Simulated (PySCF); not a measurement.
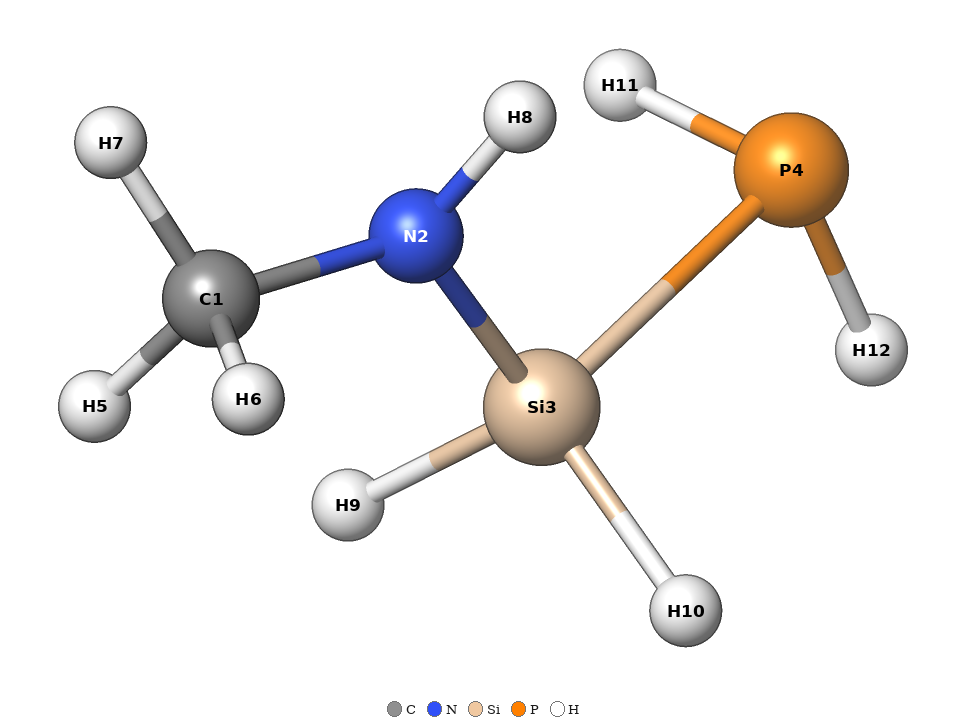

The computed structure is the end point of a PBE0-D3(BJ)/def2-SVP optimisation. No frequency run is at hand to confirm it as a minimum. Properties computed with B3LYP/pcJ-1 indirect spin-spin coupling, non-relativistic, gas phase (PySCF 2.14.0). Isotopes: 13C, 1H, 15N, 31P, 29Si.

Give the spin–spin coupling constants of these pairs, with the number of bonds between them: Si3/P4, Si3/H10, Si3/H9, P4/H12, N2/H10, N2/H9, P4/H9, C1/P4, Si3/H6.

| pair | bonds apart | J (Hz) |
| --- | --- | --- |
| Si3, P4 | 1 | 33.5 |
| Si3, H10 | 1 | −213.7 |
| Si3, H9 | 1 | −233.2 |
| P4, H12 | 1 | 173.8 |
| N2, H10 | 2 | −2.6 |
| N2, H9 | 2 | −8.4 |
| P4, H9 | 2 | −2.1 |
| C1, P4 | 3 | 5.5 |
| Si3, H6 | 3 | 0.6 |

Cost: the B3LYP/pcJ-1 indirect spin-spin coupling run behind this (12 atoms in its input) needed 21 s of wall time on one thread (processor not recorded).
